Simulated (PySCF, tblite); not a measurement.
# CH6AsB: dynamics, then NMR shifts and electronic excitations on frames

How do NMR shifts and electronic excitations of CH6AsB (`B[AsH]C`) change as the atoms move?

Computed with tblite 0.8.0 and PySCF 2.14.0, with density-fitted response routines of our own, on a single molecule in the gas phase. Atoms count from 0, in the outputs and in this text.

## (1) The molecule as given

9 atoms, charge 0, multiplicity 1; geometry from: GFN2-xTB.

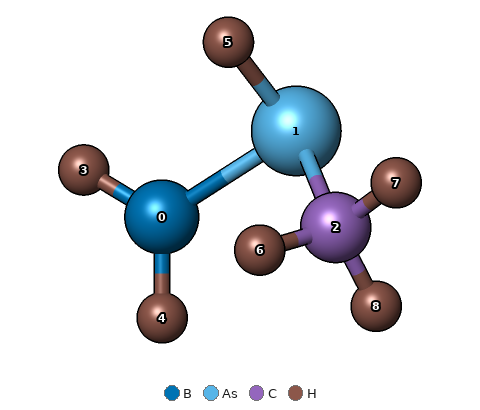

As it starts; boron blue, arsenic blue, carbon purple, hydrogen brown, atoms numbered.

## (2) Thermal motion with GFN2-xTB

The job: settings as JSON, then the geometry in Å.

```
{"job": {"kind": "md", "xc": "GFN2-xTB", "basis": "xTB", "temperature": 300, "steps": 2000, "every": 50, "frames": 5}, "charge": 0, "multiplicity": 1}
B      1.644635     0.317589    -0.176751
As     0.190854     0.040233     1.132551
C     -1.254571    -0.546103    -0.100075
H      2.437202     1.168376    -0.037910
H      1.810601    -0.441323    -1.054915
H     -0.231792     1.482606     1.205380
H     -1.309395     0.082025    -0.987181
H     -2.219314    -0.526528     0.405590
H     -1.054658    -1.570880    -0.411867
```

With the program's defaults for keys left out, this is: GFN2-xTB Langevin dynamics, gas phase.

On the command line:

```
$ OMP_NUM_THREADS=1 python probes_run.py task.json out
```

This one command runs all jobs of the session in turn.

What it wrote:

```text
t/fs     T/K      E/eV
    0.0   279.1   -238.46090
   25.0   217.5   -238.20873
   50.0   170.9   -238.31362
   75.0   180.7   -238.36173
  100.0   183.9   -238.30693
  125.0   226.0   -238.29446
  150.0   125.8   -238.18748
  175.0   280.1   -238.34788
  200.0   149.2   -238.23009
  225.0   200.9   -238.32854
  250.0   152.5   -238.22547
  275.0   254.8   -238.21844
  300.0   261.1   -238.18710
  325.0   317.3   -238.21498
  350.0   241.2   -238.11791
  375.0   221.5   -238.16348
  400.0   262.7   -238.31752
  425.0   190.1   -238.24701
  450.0   236.5   -238.30484
  475.0   222.0   -238.23129
  500.0   320.1   -238.24594
  525.0   342.4   -238.18621
  550.0   371.2   -238.24249
  575.0   365.1   -238.19485
  600.0   220.6   -238.12235
  625.0   264.3   -238.12529
  650.0   201.7   -238.16549
  675.0   286.6   -238.21154
  700.0   259.5   -238.13953
  725.0   292.5   -238.16857
  750.0   232.5   -238.20286
  775.0   300.6   -238.24082
  800.0   329.0   -238.26904
  825.0   347.6   -238.32072
  850.0   235.3   -238.28635
  875.0   316.1   -238.26827
  900.0   229.8   -238.29304
  925.0   268.3   -238.28209
  950.0   259.4   -238.28272
  975.0   182.4   -238.23757
 1000.0   190.1   -238.27360
```

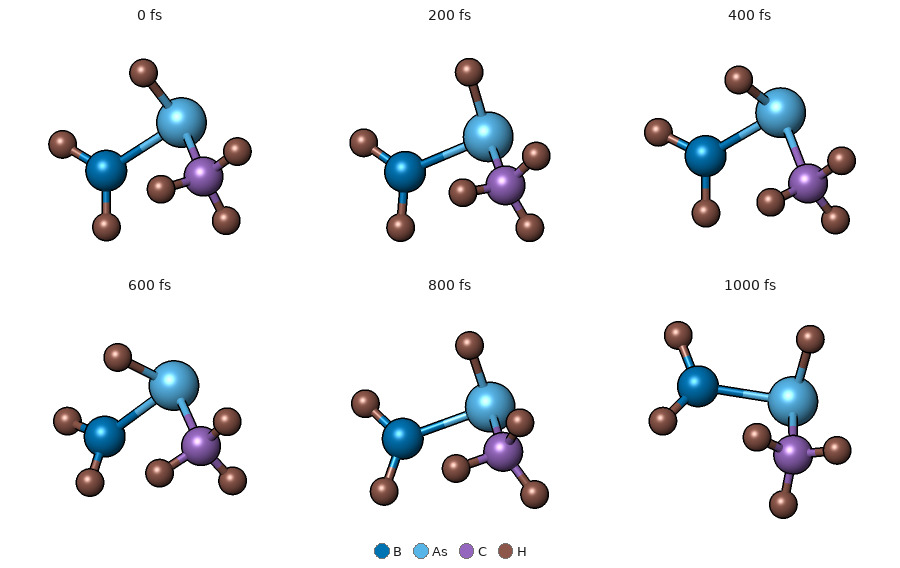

Frames of the run.

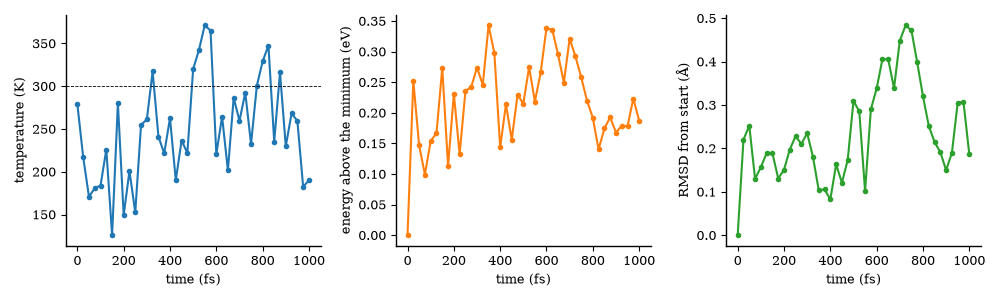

Temperature, potential energy and distance from the start.

Positions (Å) and forces (eV/Å) at 1000 fs:

```xyz
9

B     0.146    1.482    0.337   -0.160    0.765    1.145
As   -0.803   -0.105    1.100    0.404    0.194    1.038
C    -2.032   -0.362   -0.354   -0.736    0.119   -0.546
H     0.605    2.316    1.107   -0.243   -0.717   -0.792
H     0.112    1.695   -0.805    0.256    0.006   -0.148
H    -1.824    0.692    1.961    0.527   -0.116   -0.258
H    -2.320    0.605   -0.740    0.102    0.321   -0.483
H    -2.982   -0.786   -0.038    0.082   -0.563    0.053
H    -1.566   -0.958   -1.140   -0.231   -0.008   -0.009
```

## (3) NMR shieldings: 250 fs, PBE0/pcSseg-1

The job: settings as JSON, then the geometry in Å.

```
{"job": {"kind": "nmr", "xc": "PBE0", "basis": "pcSseg-1", "pop": false}, "charge": 0, "multiplicity": 1}
B      1.701500     0.260200    -0.015100
As     0.232900    -0.321300     1.234300
C     -1.196500    -0.810300    -0.028600
H      2.495400     1.124100     0.173500
H      1.769000    -0.267800    -1.054300
H     -0.262400     1.083700     1.467300
H     -1.043500    -0.256000    -1.027900
H     -2.154300    -0.536200     0.501300
H     -1.299100    -1.935100    -0.230600
```

Level: GIAO PBE0/pcSseg-1 NMR shielding, non-relativistic, gas phase.

What it wrote:

```text
coarse grid: 32528 points
cycle   1  E = -2301.7635022995  dE = -9.495e-01  |g| = 6.924e-01  |ddm| = 2.565e+00
cycle   2  E = -2301.7628537291  dE =  6.486e-04  |g| = 5.196e-01  |ddm| = 4.726e-01
cycle   3  E = -2301.7867386334  dE = -2.388e-02  |g| = 1.148e-01  |ddm| = 3.555e-01
cycle   4  E = -2301.7892786655  dE = -2.540e-03  |g| = 2.764e-02  |ddm| = 1.246e-01
cycle   5  E = -2301.7894899328  dE = -2.113e-04  |g| = 4.294e-03  |ddm| = 2.465e-02
cycle   6  E = -2301.7894938559  dE = -3.923e-06  |g| = 1.113e-03  |ddm| = 6.316e-03
final grid: 67728 points
cycle   7  E = -2301.7895019502  dE =  1.920e-07  |g| = 1.488e-03  |ddm| = 3.563e-03
cycle   8  E = -2301.7895015080  dE =  4.421e-07  |g| = 2.058e-03  |ddm| = 4.112e-03
cycle   9  E = -2301.7895026169  dE = -1.109e-06  |g| = 9.481e-05  |ddm| = 2.177e-03
cycle  10  E = -2301.7895026199  dE = -2.966e-09  |g| = 2.348e-05  |ddm| = 1.433e-04
cycle  11  E = -2301.7895026200  dE = -1.405e-10  |g| = 2.475e-06  |ddm| = 1.828e-05
converged SCF energy = -2301.7895026200

GIAO shielding tensors (ppm)
atom      isotropic    diamagn.    paramagn.     s11        s22        s33       span
  0 B      -13.299     193.444    -206.743   -139.201    -32.086    131.389    270.590
  1 As    1548.133    2876.786   -1328.653   1361.542   1547.466   1735.390    373.848
  2 C      175.856     248.296     -72.440    160.382    176.850    190.335     29.952
  3 H       21.231      28.969      -7.738     10.054     26.428     27.212     17.158
  4 H       21.519      29.894      -8.374      8.570     27.030     28.958     20.388
  5 H       27.497      29.593      -2.097     19.999     24.438     38.054     18.055
  6 H       27.792      28.742      -0.949     21.723     26.014     35.640     13.917
  7 H       29.558      28.320       1.238     23.470     27.557     37.647     14.177
  8 H       28.876      27.715       1.161     24.739     25.970     35.919     11.180
```

Wall time 9.2 s (1 thread of Arm Neoverse N1, shared host); peak memory 0.45 GiB.

Shifts follow as δ = σ(reference) − σ, with reference shieldings (ppm) from runs at the same level and on the same kind of geometry: ¹H TMS 31.72, ¹³C TMS 186.9, ¹¹B BF3·OEt2 100.1, ⁷⁵As AsH3 1989. The references are single molecules in the gas phase. Shifts against hydride references such as AlH4− lie on their own scale. Each atom is listed at this fixed geometry, with no averaging over motion; a spectrum would average atoms that exchange fast.

```csv
atoms,environment,σ (ppm),δ (ppm)
C2,methyl carbon bonded to As,175.9,11.1
H3,hydrogen on a boron bonded to As,21.23,10.49
H4,hydrogen on a boron bonded to As,21.52,10.20
H5,"hydrogen on an arsenic bonded to C, B",27.50,4.22
H6,hydrogen on a methyl carbon bonded to As,27.79,3.92
H8,hydrogen on a methyl carbon bonded to As,28.88,2.84
H7,hydrogen on a methyl carbon bonded to As,29.56,2.16
B0,"boron bonded to As, 2 H",-13.3,113.4
As1,"arsenic bonded to C, B, H",1548,441
```

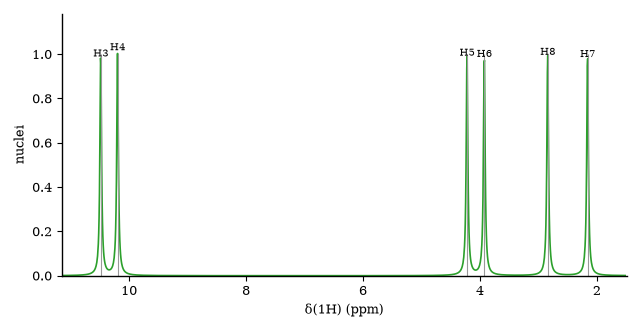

¹H lines at the computed shifts, without couplings. Lines are broadened to a width of 0.03 ppm (Lorentzian).

## (4) Excited states and response: 250 fs, PBE0/def2-SVPD

Settings changed since step 3:

```diff
@@ -1,2 +1,2 @@
-{"job": {"kind": "nmr", "xc": "PBE0", "basis": "pcSseg-1", "pop": false}, "charge": 0, "multiplicity": 1}
+{"job": {"kind": "uv", "xc": "PBE0", "basis": "def2-SVPD", "nstates": 5, "ntriplets": 0}, "charge": 0, "multiplicity": 1}
 B      1.701500     0.260200    -0.015100
```

With the program's defaults for keys left out, this is: TDDFT PBE0/def2-SVPD, vertical, gas phase, core orbitals frozen in the response.

What it wrote:

```text
coarse grid: 32528 points
cycle   1  E = -2301.7007134642  dE = -8.698e-01  |g| = 2.498e-01  |ddm| = 3.372e+00
cycle   2  E = -2301.7010671419  dE = -3.537e-04  |g| = 2.437e-01  |ddm| = 5.923e-01
cycle   3  E = -2301.7139663635  dE = -1.290e-02  |g| = 4.339e-02  |ddm| = 2.662e-01
cycle   4  E = -2301.7145242322  dE = -5.579e-04  |g| = 9.338e-03  |ddm| = 5.969e-02
cycle   5  E = -2301.7145478461  dE = -2.361e-05  |g| = 2.969e-03  |ddm| = 1.656e-02
cycle   6  E = -2301.7145508991  dE = -3.053e-06  |g| = 7.086e-04  |ddm| = 5.782e-03
final grid: 67728 points
cycle   7  E = -2301.7145602174  dE =  6.819e-08  |g| = 9.077e-04  |ddm| = 3.627e-03
cycle   8  E = -2301.7145600239  dE =  1.935e-07  |g| = 1.217e-03  |ddm| = 3.430e-03
cycle   9  E = -2301.7145605208  dE = -4.969e-07  |g| = 5.651e-05  |ddm| = 1.894e-03
cycle  10  E = -2301.7145605216  dE = -8.458e-10  |g| = 1.312e-05  |ddm| = 9.046e-05
converged SCF energy = -2301.7145605216

Static polarisability (au): isotropic 63.253, principal 51.868 61.701 76.189

Singlet excitations
state   eV       nm        f      main configurations
  1   3.9513    313.8   0.04534   H->L 0.94
  2   5.4892    225.9   0.04148   H-1->L 0.92
  3   5.6970    217.6   0.00457   H-2->L 0.86, H-3->L 0.10
  4   6.0180    206.0   0.03215   H->L+1 0.96
  5   6.6679    185.9   0.08022   H->L+2 0.92
```

It took 11 s on 1 thread of Arm Neoverse N1, shared host; peak memory 0.54 GiB.

The orbitals next to the gap, with their largest atomic shares:

| orbital | eV | atoms |
| --- | --- | --- |
| HOMO−3 | -10.36 | B0 26 %, C2 18 %, As1 17 % |
| HOMO−2 | -9.25 | B0 24 %, As1 19 %, C2 16 % |
| HOMO−1 | -8.87 | As1 34 %, B0 25 %, C2 17 % |
| HOMO | -6.98 | As1 59 %, B0 17 %, C2 11 % |
| LUMO | -1.89 | B0 55 %, As1 16 %, H4 10 % |
| LUMO+1 | 0.26 | As1 33 %, C2 18 %, B0 17 % |
| LUMO+2 | 0.84 | B0 42 %, As1 22 %, C2 10 % |

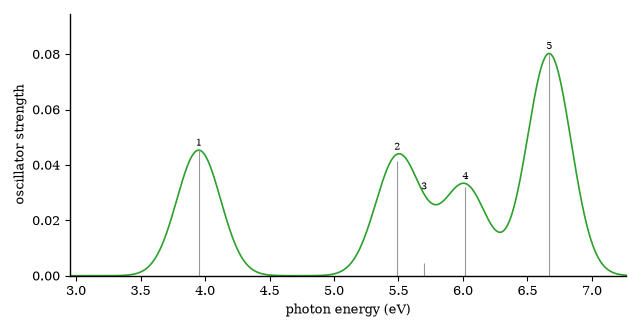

Absorption spectrum from the 5 singlet states computed; above the last one it falls off for lack of states. Lines are broadened to a width of 0.40 eV (Gaussian).

Further results of this job:

```csv
property,computed
dipole moment (D),0.94
polarisability (Å³),9.37
HOMO–LUMO gap (eV),5.09
−ε(HOMO) (eV),6.98
```

## (5) Shielding tensors: 425 fs, PBE0/pcSseg-1

The job: settings as JSON, then the geometry in Å.

```
{"job": {"kind": "nmr", "xc": "PBE0", "basis": "pcSseg-1", "pop": false}, "charge": 0, "multiplicity": 1}
B      1.613000    -0.132700    -0.285800
As     0.052000    -0.295400     0.946300
C     -1.128100    -1.263500    -0.290500
H      2.432900     0.676000    -0.140700
H      1.840800    -0.810700    -1.227900
H     -0.613000     1.103600     0.781700
H     -1.119300    -0.788000    -1.254000
H     -2.160900    -1.437400    -0.029700
H     -0.708100    -2.219900    -0.305800
```

Method: GIAO PBE0/pcSseg-1 NMR shielding, non-relativistic, gas phase.

What it wrote:

```text
coarse grid: 32528 points
cycle   1  E = -2301.7537668546  dE = -8.357e-01  |g| = 7.214e-01  |ddm| = 2.609e+00
cycle   2  E = -2301.7467280518  dE =  7.039e-03  |g| = 5.818e-01  |ddm| = 5.789e-01
cycle   3  E = -2301.7850653674  dE = -3.834e-02  |g| = 1.196e-01  |ddm| = 4.378e-01
cycle   4  E = -2301.7881890865  dE = -3.124e-03  |g| = 2.366e-02  |ddm| = 1.313e-01
cycle   5  E = -2301.7883437942  dE = -1.547e-04  |g| = 3.255e-03  |ddm| = 2.245e-02
cycle   6  E = -2301.7883455106  dE = -1.716e-06  |g| = 1.077e-03  |ddm| = 4.635e-03
final grid: 67728 points
cycle   7  E = -2301.7883415432  dE =  1.034e-07  |g| = 1.414e-03  |ddm| = 3.156e-03
cycle   8  E = -2301.7883412618  dE =  2.814e-07  |g| = 1.897e-03  |ddm| = 3.678e-03
cycle   9  E = -2301.7883420418  dE = -7.800e-07  |g| = 7.225e-05  |ddm| = 1.896e-03
cycle  10  E = -2301.7883420437  dE = -1.938e-09  |g| = 1.103e-05  |ddm| = 1.281e-04
cycle  11  E = -2301.7883420437  dE = -3.001e-11  |g| = 1.965e-06  |ddm| = 1.279e-05
converged SCF energy = -2301.7883420437

GIAO shielding tensors (ppm)
atom      isotropic    diamagn.    paramagn.     s11        s22        s33       span
  0 B      -10.047     192.500    -202.547   -124.733    -38.890    133.481    258.214
  1 As    1570.842    2876.863   -1306.021   1419.300   1589.578   1703.649    284.349
  2 C      188.608     247.816     -59.207    167.428    194.640    203.758     36.330
  3 H       21.858      29.582      -7.723     11.058     27.102     27.414     16.356
  4 H       21.599      29.337      -7.738     10.217     26.928     27.652     17.435
  5 H       26.661      28.474      -1.812     19.621     23.342     37.021     17.401
  6 H       30.075      30.659      -0.584     23.531     28.178     38.516     14.985
  7 H       31.225      29.321       1.904     25.781     28.023     39.871     14.090
  8 H       31.755      30.924       0.831     26.198     28.904     40.163     13.964
```

Wall time 8.6 s (1 thread of Arm Neoverse N1, shared host); peak memory 0.46 GiB.

This run: δ C2 -1.7, B0 110.1, As1 418, H4 10.12, H3 9.86 ppm.

## (6) TDDFT and polarisability: 425 fs, PBE0/def2-SVPD

Settings changed since step 5:

```diff
@@ -1,2 +1,2 @@
-{"job": {"kind": "nmr", "xc": "PBE0", "basis": "pcSseg-1", "pop": false}, "charge": 0, "multiplicity": 1}
+{"job": {"kind": "uv", "xc": "PBE0", "basis": "def2-SVPD", "nstates": 5, "ntriplets": 0}, "charge": 0, "multiplicity": 1}
 B      1.613000    -0.132700    -0.285800
```

With the program's defaults for keys left out, this is: TDDFT PBE0/def2-SVPD, vertical, gas phase, core orbitals frozen in the response.

What it wrote:

```text
coarse grid: 32528 points
cycle   1  E = -2301.6908273077  dE = -7.577e-01  |g| = 3.045e-01  |ddm| = 3.483e+00
cycle   2  E = -2301.6863314907  dE =  4.496e-03  |g| = 3.262e-01  |ddm| = 7.153e-01
cycle   3  E = -2301.7115925412  dE = -2.526e-02  |g| = 3.786e-02  |ddm| = 3.597e-01
cycle   4  E = -2301.7120472670  dE = -4.547e-04  |g| = 7.881e-03  |ddm| = 6.142e-02
cycle   5  E = -2301.7120664975  dE = -1.923e-05  |g| = 2.362e-03  |ddm| = 1.555e-02
cycle   6  E = -2301.7120684498  dE = -1.952e-06  |g| = 5.861e-04  |ddm| = 4.433e-03
final grid: 67728 points
cycle   7  E = -2301.7120536042  dE =  2.026e-08  |g| = 7.112e-04  |ddm| = 3.988e-03
cycle   8  E = -2301.7120534849  dE =  1.193e-07  |g| = 9.203e-04  |ddm| = 2.703e-03
cycle   9  E = -2301.7120538112  dE = -3.263e-07  |g| = 5.177e-05  |ddm| = 1.474e-03
cycle  10  E = -2301.7120538116  dE = -4.256e-10  |g| = 5.891e-06  |ddm| = 6.917e-05
converged SCF energy = -2301.7120538116

Static polarisability (au): isotropic 61.605, principal 50.834 61.467 72.515

Singlet excitations
state   eV       nm        f      main configurations
  1   3.9030    317.7   0.04835   H->L 0.95
  2   5.3047    233.7   0.00559   H-1->L 0.94
  3   5.9246    209.3   0.02577   H-2->L 0.72, H-3->L 0.22
  4   6.0327    205.5   0.06170   H->L+1 0.97
  5   6.5362    189.7   0.01048   H-3->L 0.68, H-2->L 0.19
```

Run time: 10 s. Hardware: 1 thread of Arm Neoverse N1, shared host; peak memory 0.55 GiB.

In short: HOMO -7.01 eV, LUMO -2.00 eV; lowest singlet 3.90 eV.

## (7) NMR shieldings: 625 fs, PBE0/pcSseg-1

The job: settings as JSON, then the geometry in Å.

```
{"job": {"kind": "nmr", "xc": "PBE0", "basis": "pcSseg-1", "pop": false}, "charge": 0, "multiplicity": 1}
B      1.164100     0.051100    -0.001500
As    -0.433600    -0.151400     1.124100
C     -1.797300    -0.860700    -0.096600
H      2.152200     0.357600     0.586400
H      1.274400    -0.153500    -1.076200
H     -0.501600     1.323100     0.829800
H     -1.586700    -0.593200    -1.106400
H     -2.751100    -0.543400     0.297600
H     -1.869300    -1.949300    -0.149700
```

Level: GIAO PBE0/pcSseg-1 NMR shielding, non-relativistic, gas phase.

What it wrote:

```text
coarse grid: 32528 points
cycle   1  E = -2301.7474525002  dE = -7.852e-01  |g| = 7.129e-01  |ddm| = 2.626e+00
cycle   2  E = -2301.7441671177  dE =  3.285e-03  |g| = 5.579e-01  |ddm| = 5.569e-01
cycle   3  E = -2301.7779887864  dE = -3.382e-02  |g| = 1.166e-01  |ddm| = 4.172e-01
cycle   4  E = -2301.7808363051  dE = -2.848e-03  |g| = 2.458e-02  |ddm| = 1.378e-01
cycle   5  E = -2301.7809992278  dE = -1.629e-04  |g| = 4.341e-03  |ddm| = 2.503e-02
cycle   6  E = -2301.7810033812  dE = -4.153e-06  |g| = 9.846e-04  |ddm| = 6.509e-03
final grid: 67728 points
cycle   7  E = -2301.7810033912  dE =  5.334e-08  |g| = 1.216e-03  |ddm| = 3.577e-03
cycle   8  E = -2301.7810032215  dE =  1.697e-07  |g| = 1.596e-03  |ddm| = 3.507e-03
cycle   9  E = -2301.7810037951  dE = -5.736e-07  |g| = 7.898e-05  |ddm| = 1.759e-03
cycle  10  E = -2301.7810037972  dE = -2.065e-09  |g| = 1.107e-05  |ddm| = 1.378e-04
cycle  11  E = -2301.7810037972  dE = -4.093e-11  |g| = 2.126e-06  |ddm| = 9.971e-06
converged SCF energy = -2301.7810037972

GIAO shielding tensors (ppm)
atom      isotropic    diamagn.    paramagn.     s11        s22        s33       span
  0 B      -12.616     192.704    -205.319   -140.746    -29.959    132.858    273.604
  1 As    1559.346    2876.771   -1317.426   1393.184   1541.709   1743.145    349.961
  2 C      186.271     248.131     -61.860    172.367    180.076    206.368     34.001
  3 H       21.654      29.389      -7.735     10.127     26.866     27.968     17.841
  4 H       21.550      31.135      -9.586      7.291     28.347     29.011     21.720
  5 H       28.995      29.351      -0.356     22.011     25.661     39.312     17.301
  6 H       30.295      30.843      -0.548     24.101     28.006     38.778     14.677
  7 H       30.809      28.873       1.936     24.533     28.490     39.405     14.872
  8 H       30.937      29.190       1.747     26.668     27.519     38.623     11.955
```

Run time: 8.6 s. Hardware: 1 thread of Arm Neoverse N1, shared host; peak memory 0.46 GiB.

This run: δ C2 0.7, B0 112.7, As1 429, H4 10.17, H3 10.06 ppm.

## (8) Ultraviolet spectrum: 625 fs, PBE0/def2-SVPD

Settings changed since step 7:

```diff
@@ -1,2 +1,2 @@
-{"job": {"kind": "nmr", "xc": "PBE0", "basis": "pcSseg-1", "pop": false}, "charge": 0, "multiplicity": 1}
+{"job": {"kind": "uv", "xc": "PBE0", "basis": "def2-SVPD", "nstates": 5, "ntriplets": 0}, "charge": 0, "multiplicity": 1}
 B      1.164100     0.051100    -0.001500
```

Method: TDDFT PBE0/def2-SVPD, vertical, gas phase, core orbitals frozen in the response.

What it wrote:

```text
coarse grid: 32528 points
cycle   1  E = -2301.6841041752  dE = -7.064e-01  |g| = 2.955e-01  |ddm| = 3.560e+00
cycle   2  E = -2301.6825889525  dE =  1.515e-03  |g| = 3.022e-01  |ddm| = 7.443e-01
cycle   3  E = -2301.7042549689  dE = -2.167e-02  |g| = 4.146e-02  |ddm| = 3.411e-01
cycle   4  E = -2301.7047882277  dE = -5.333e-04  |g| = 9.131e-03  |ddm| = 6.818e-02
cycle   5  E = -2301.7048129161  dE = -2.469e-05  |g| = 3.169e-03  |ddm| = 1.856e-02
cycle   6  E = -2301.7048165257  dE = -3.610e-06  |g| = 5.922e-04  |ddm| = 5.762e-03
final grid: 67728 points
cycle   7  E = -2301.7048176825  dE = -1.270e-09  |g| = 6.758e-04  |ddm| = 4.019e-03
cycle   8  E = -2301.7048176221  dE =  6.042e-08  |g| = 8.458e-04  |ddm| = 2.489e-03
cycle   9  E = -2301.7048178331  dE = -2.110e-07  |g| = 3.950e-05  |ddm| = 1.328e-03
cycle  10  E = -2301.7048178335  dE = -4.516e-10  |g| = 7.618e-06  |ddm| = 7.333e-05
converged SCF energy = -2301.7048178335

Static polarisability (au): isotropic 59.792, principal 49.328 58.327 71.721

Singlet excitations
state   eV       nm        f      main configurations
  1   3.9682    312.4   0.01914   H->L 0.96
  2   5.0122    247.4   0.00836   H-1->L 0.94
  3   6.0973    203.3   0.03467   H->L+1 0.93
  4   6.4285    192.9   0.00911   H-2->L 0.68, H-3->L 0.12, H->L+2 0.12
  5   6.6550    186.3   0.10201   H->L+2 0.81
```

Wall time 11 s (1 thread of Arm Neoverse N1, shared host); peak memory 0.54 GiB.

This run: HOMO -7.00 eV, LUMO -1.72 eV; lowest singlet 3.97 eV.

(Part 1 of 2 ends here.)
